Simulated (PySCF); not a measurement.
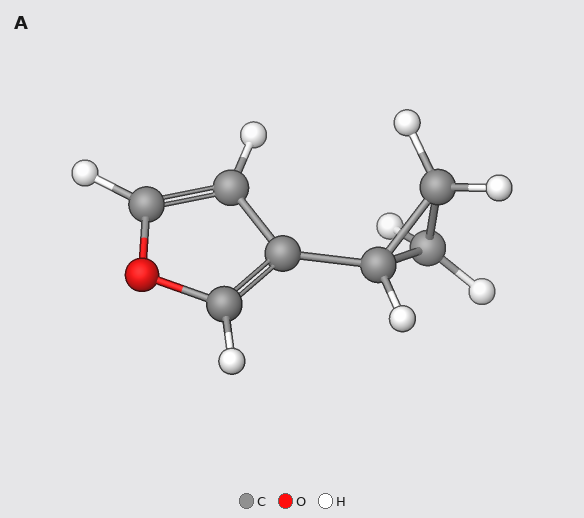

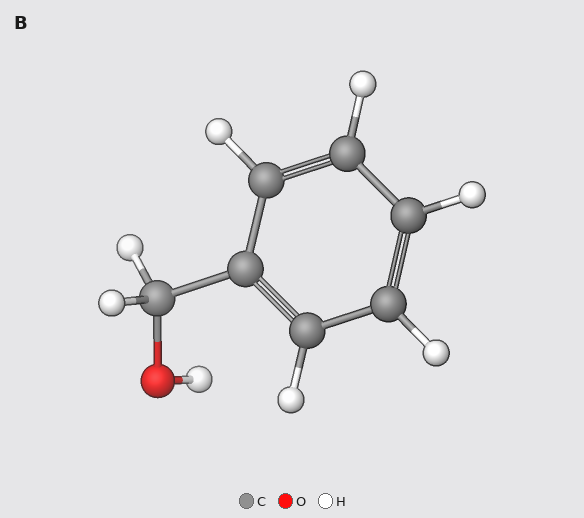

2 stationary structures of one formula. Geometries: PBE0-D3(BJ)/def2-SVP. Electronic energies: PBE0-D3(BJ)/def2-SVP (PySCF 2.14.0), without zero-point energy. No frequency run is at hand to confirm each as a minimum. Each is one conformer, not always the lowest.

**Rank them by energy, lowest first.**

B is lowest; A lies 1.243 eV above it. A is `c1cc(C2CC2)co1`, B is `OCc1ccccc1`.

Timing: of two timed runs behind this (PBE0-D3(BJ)/def2-SVP geometry optimisation), the shorter took 60 s of wall time and the longer 2.2 min, on one thread of AMD EPYC 9R14 or Intel Xeon 6975P-C. Shared hosts.
